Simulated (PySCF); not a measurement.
**CH$_{6}$ClGeN: geometry relaxation**

System: CH$_{6}$ClGeN.
Method: PBE0-D3(BJ)/def2-SVPD geometry optimisation, gas phase (PySCF 2.14.0).

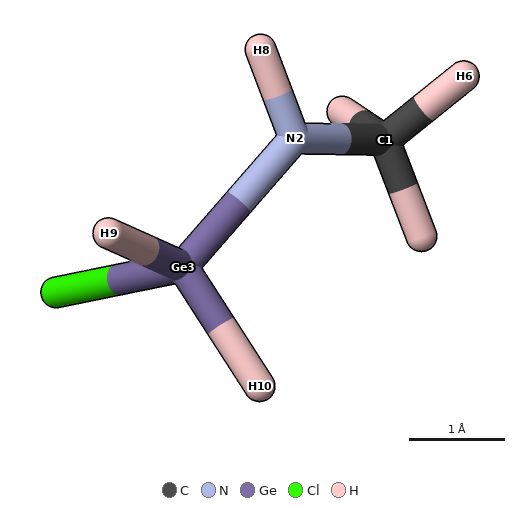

**Figure 1.** The input geometry (stick view, seen at a tilt; atoms are numbered from 1 in the order of the input). Sticks mark near contacts. Bond lengths as drawn: Cl–Ge 2.12 Å, C–H 1.09 to 1.10 Å, C–N 1.45 Å, Ge–H 1.50 Å, Ge–N 1.81 Å and H–N 1.01 Å.

**Input file**
```
{"job": {"xc": "PBE0", "basis": "def2-SVPD", "d3": "d3bj", "grid": 2, "kind": "geom"}, "charge": 0, "multiplicity": 1}
C      1.156525    -0.748797    -0.375249
N      0.552731     0.398038     0.284168
Ge    -1.237218     0.544447     0.498921
Cl    -2.289300     0.583329    -1.342095
H      1.105360    -0.693721    -1.468268
H      2.203229    -0.836998    -0.078655
H      0.629015    -1.647346    -0.055717
H      1.041577     1.248791     0.039439
H     -1.477171     1.827768     1.242423
H     -1.684748    -0.675510     1.255033
```

The first line tells a small driver script what to run in PySCF; the rest is the geometry in Å.

Launch command:
```bash
OMP_NUM_THREADS=1 python <driver script> task.json out
```

**Output**
```
step   0  E = -2632.73211195  max force = 0.020313
step   1  E = -2632.73501488  max force = 0.007139
step   2  E = -2632.73534185  max force = 0.003668
step   3  E = -2632.73540572  max force = 0.001173
step   4  E = -2632.73541555  max force = 0.000315
optimisation converged
```

**Trajectory as extended XYZ (Å, eV, eV/Å), 5 frames, from step=0 to step=4**
```
10
Properties=species:S:1:pos:R:3:forces:R:3 step=0 energy=-71640.28979
C     1.1565   -0.7488   -0.3752   -0.3423   0.3873   0.2406
N     0.5527    0.3980    0.2842    0.4106  -0.1051  -0.2423
Ge   -1.2372    0.5444    0.4989    0.8794  -0.0257   0.8453
Cl   -2.2893    0.5833   -1.3421   -0.6466   0.0308  -1.0445
H     1.1054   -0.6937   -1.4683   -0.0020  -0.0551  -0.2748
H     2.2032   -0.8370   -0.0787    0.2647  -0.1125   0.0649
H     0.6290   -1.6474   -0.0557   -0.0355  -0.3668   0.0372
H     1.0416    1.2488    0.0394   -0.0885   0.2145   0.0804
H    -1.4772    1.8278    1.2424   -0.1846   0.5230   0.1489
H    -1.6847   -0.6755    1.2550   -0.2552  -0.4905   0.1442
10
Properties=species:S:1:pos:R:3:forces:R:3 step=1 energy=-71640.36878
C     0.9417   -0.7914   -0.3790    0.0935  -0.0868  -0.0486
N     0.3731    0.3689    0.2715   -0.2302   0.0995   0.0415
Ge   -1.4163    0.5122    0.5452   -0.1915  -0.0038  -0.2095
Cl   -2.5488    0.5656   -1.3828    0.2118  -0.0073   0.3671
H     0.8621   -0.7694   -1.4807   -0.0105   0.0058   0.0321
H     2.0058   -0.8975   -0.1137   -0.0442   0.0016  -0.0133
H     0.4300   -1.7023   -0.0329    0.0143   0.0368   0.0055
H     0.8228    1.2401    0.0135    0.0346  -0.0324   0.0041
H    -1.7194    1.8505    1.2447    0.0473  -0.1755  -0.0888
H    -1.9264   -0.7630    1.2437    0.0749   0.1620  -0.0901
10
Properties=species:S:1:pos:R:3:forces:R:3 step=2 energy=-71640.37768
C     0.9399   -0.7907   -0.3790    0.0280  -0.0235  -0.0055
N     0.3671    0.3711    0.2693   -0.0282   0.0373  -0.0122
Ge   -1.4167    0.5109    0.5426   -0.1153  -0.0007  -0.1886
Cl   -2.5425    0.5682   -1.3678    0.0925  -0.0028   0.1627
H     0.8577   -0.7716   -1.4795   -0.0080   0.0023   0.0026
H     2.0031   -0.8944   -0.1147   -0.0045   0.0065  -0.0029
H     0.4300   -1.6994   -0.0280    0.0023   0.0000   0.0062
H     0.8205    1.2404    0.0123    0.0277  -0.0155   0.0090
H    -1.7163    1.8365    1.2407    0.0025   0.0128   0.0151
H    -1.9181   -0.7571    1.2335    0.0029  -0.0164   0.0136
10
Properties=species:S:1:pos:R:3:forces:R:3 step=3 energy=-71640.37941
C     0.9404   -0.7909   -0.3797   -0.0087   0.0081   0.0140
N     0.3640    0.3728    0.2641    0.0122   0.0019  -0.0201
Ge   -1.4198    0.5105    0.5391   -0.0257   0.0011  -0.0603
Cl   -2.5440    0.5734   -1.3570    0.0079   0.0000   0.0185
H     0.8562   -0.7763   -1.4799   -0.0029  -0.0037  -0.0061
H     2.0038   -0.8894   -0.1158    0.0066   0.0045  -0.0030
H     0.4336   -1.6992   -0.0233    0.0019  -0.0051   0.0040
H     0.8221    1.2401    0.0093    0.0099  -0.0046   0.0116
H    -1.7164    1.8329    1.2437   -0.0010   0.0185   0.0216
H    -1.9152   -0.7601    1.2289   -0.0002  -0.0207   0.0198
10
Properties=species:S:1:pos:R:3:forces:R:3 step=4 energy=-71640.37968
C     0.9407   -0.7907   -0.3802   -0.0066   0.0094   0.0120
N     0.3627    0.3739    0.2601    0.0008  -0.0038  -0.0162
Ge   -1.4215    0.5102    0.5368    0.0052   0.0009  -0.0010
Cl   -2.5490    0.5777   -1.3535   -0.0101   0.0003  -0.0120
H     0.8546   -0.7809   -1.4806   -0.0018  -0.0032  -0.0032
H     2.0049   -0.8851   -0.1178    0.0034   0.0021  -0.0050
H     0.4371   -1.6991   -0.0193    0.0029  -0.0017   0.0031
H     0.8228    1.2407    0.0077    0.0052  -0.0018   0.0083
H    -1.7159    1.8306    1.2488   -0.0005   0.0019   0.0074
H    -1.9118   -0.7635    1.2273    0.0015  -0.0040   0.0066
```

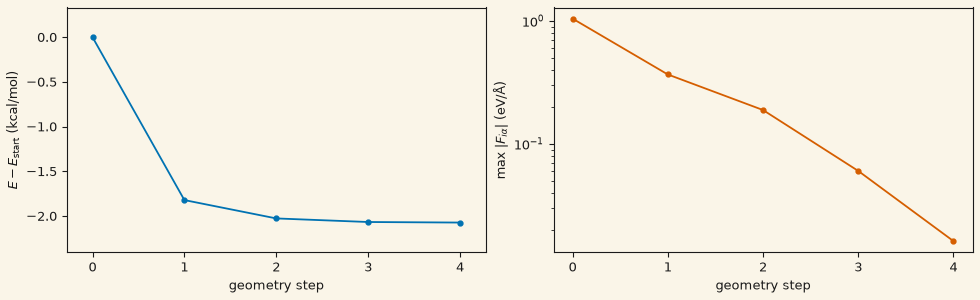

**Figure 2.** Progress of the relaxation, step by step (steps are counted from 0).

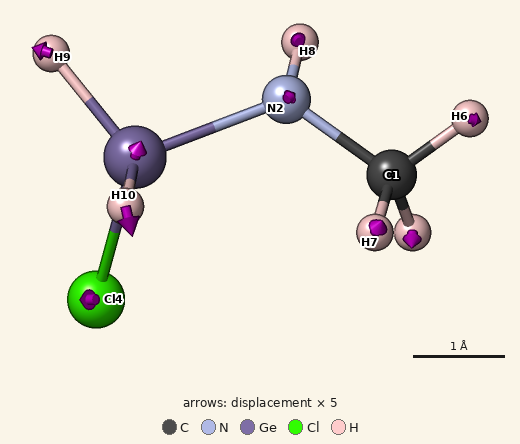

**Figure 3.** The starting structure with the displacements as pink arrows, magnified 5 times (ball-and-stick view, seen at a tilt). The two geometries are laid on each other by the best rigid fit. H10 moves most after the best rigid fit: 0.071 Å. By element the largest moves are H 0.071 Å, Cl 0.055 Å, Ge 0.048 Å, N 0.030 Å, C 0.009 Å. Among the contacts that change: Ge3–Cl4 2.121 → 2.202 Å, Ge3–H10 1.503 → 1.530 Å, C1–H6 1.091 → 1.100 Å, C1–H5 1.096 → 1.104 Å. Among the angles that change: Cl4–Ge3–H9 109.6° → 105.9°, Cl4–Ge3–H10 107.7° → 104.4°, H9–Ge3–H10 113.4° → 116.6°. Over 4 geometry steps the energy falls by 2.07 kcal/mol. Largest force component: 1 eV/Å at the start, 0.016 eV/Å at the end. (Atoms are counted from 1 in the order of the input.)

**Summary**

```json
{"quantity": "outcome", "value": "converged"}
{"quantity": "total energy", "value": "−2632.735416 hartree"}
{"quantity": "dipole moment", "value": "2.37 D"}
{"quantity": "point group", "value": "C1"}
{"quantity": "hardware", "value": "1 CPU thread, shared host"}
{"quantity": "wall time", "value": "57 s"}
{"quantity": "peak memory", "value": "0.65 GiB"}
```

Hardware: one thread of Arm Neoverse V1. The machine was shared with other jobs.
